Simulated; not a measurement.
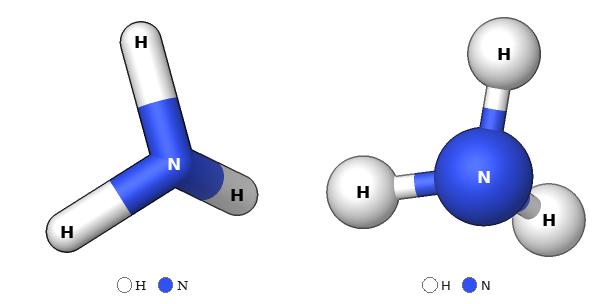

Both panels show the same species.

The computed structure is the end point of a PBE0-D4/def2-TZVP optimisation.

Question: Count the atoms of each element.

Answer: NH₃, 4 atoms: 1 nitrogen and 3 hydrogen.

Question: Give the symmetry (Schoenflies symbol).

Answer: C3v.

Cost: a run of the PBE0-D4/def2-TZVP relaxation behind this (4 atoms in its input) took 0.81 s of wall time on 4 threads of Arm Neoverse V1. The host was shared with other jobs. The program was a development build.
